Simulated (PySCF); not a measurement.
**C₃H₁₃FOSi₃: density, localisation and related maps**

```yaml
atoms:
  - { symbol: C, position_ang: [-2.2991, 0.0715, -0.9381] }
  - { symbol: C, position_ang: [-1.4742, -0.0017, 0.3440] }
  - { symbol: O, position_ang: [-0.4937, -1.0318, 0.2531] }
  - { symbol: C, position_ang: [-0.7481, 1.2986, 0.6446] }
  - { symbol: Si, position_ang: [0.5743, 1.0271, 1.9975] }
  - { symbol: Si, position_ang: [2.1423, -0.4786, 1.2094] }
  - { symbol: Si, position_ang: [1.9592, -0.9159, -1.0464] }
  - { symbol: F, position_ang: [3.4423, -0.8752, -1.7073] }
  - { symbol: H, position_ang: [-3.0103, 0.8907, -0.8769] }
  - { symbol: H, position_ang: [-2.8502, -0.8542, -1.1006] }
  - { symbol: H, position_ang: [-1.6402, 0.2391, -1.7876] }
  - { symbol: H, position_ang: [-2.1401, -0.2357, 1.1906] }
  - { symbol: H, position_ang: [-0.9205, -1.8536, -0.0091] }
  - { symbol: H, position_ang: [-1.4830, 2.0468, 0.9366] }
  - { symbol: H, position_ang: [-0.2724, 1.6570, -0.2686] }
  - { symbol: H, position_ang: [-0.1608, 0.5910, 3.1965] }
  - { symbol: H, position_ang: [1.0581, 2.3781, 2.3245] }
  - { symbol: H, position_ang: [2.0183, -1.7463, 1.9559] }
  - { symbol: H, position_ang: [3.4989, -0.0195, 1.5758] }
  - { symbol: H, position_ang: [1.5109, -2.2457, -1.4579] }
  - { symbol: H, position_ang: [1.2793, 0.0755, -1.8790] }
```

Geometry: GFN2-xTB.

Method: PBE0/pcSseg-1, SCF density, gas phase, non-relativistic (PySCF).

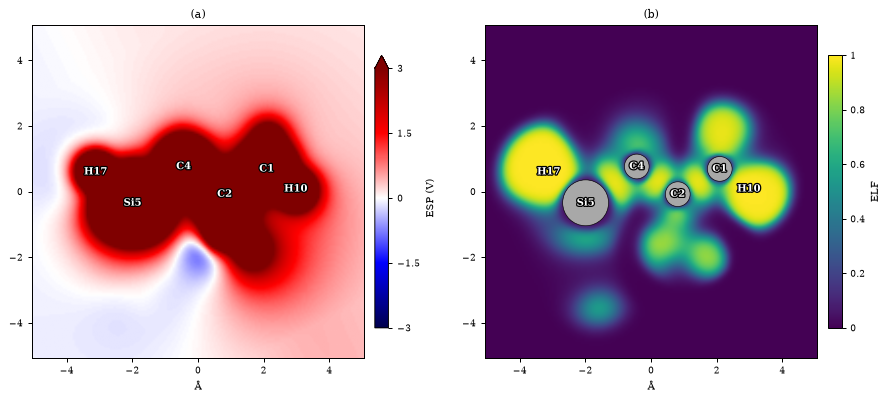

Figure 1. (a) molecular electrostatic potential; (b) ELF on the plane of atoms C4, Si5 and H17. Grey discs cover the atomic cores in the ELF map.

Question: What does the map show?

Answer:
- The plane passes through C, Si and H nuclei.
- C–C (1.52 Å): the ELF peaks at about 0.95 between the atoms: a shared electron pair.
- C–Si (1.91 Å): the ELF peaks at about 0.95 between the atoms (localised, covalent bonding).
- C–H (1.09 Å): the ELF climbs to about 1 towards the hydrogen, as it does in any bond to H (an ordinary covalent bond to hydrogen).
- The ELF also peaks beside O3, away from the bonds: lone-pair regions.
- In this plane, outside the dense part of the molecule, the potential is most negative (−0.8 V) near O3, which lies off the plane.

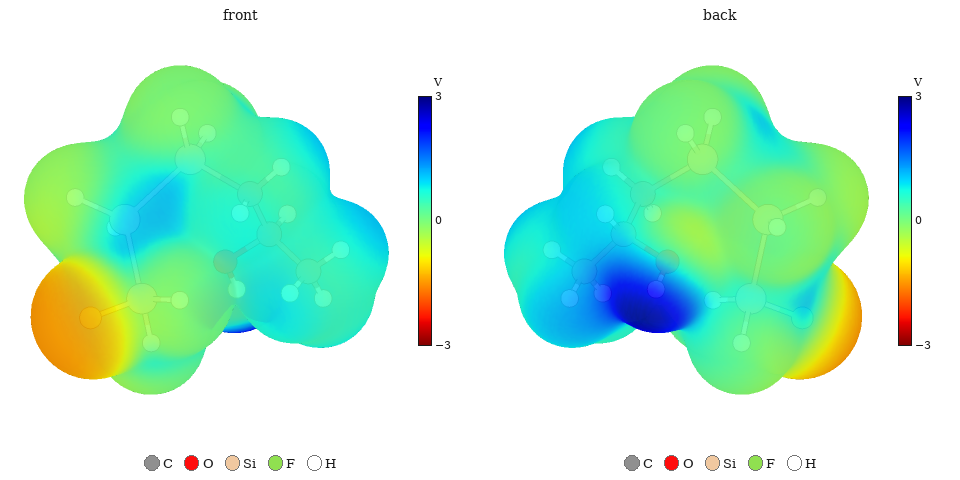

Figure 2. The electrostatic potential painted on the density surface at 0.002 e/bohr³, seen from the front and from behind; the colour scale runs from red (negative) to blue (positive).

Question: Where is the surface potential most negative and most positive?

Answer: The most negative region (about −1.5 V) lies over F8, the most positive (about +2.7 V) over H13.

Timing: the PBE0/pcSseg-1 NMR shielding run behind this (21 atoms in its input) took 92 s of wall time on one thread of Arm Neoverse N1, with a peak memory of 1.1 GiB. The host was shared with other jobs.
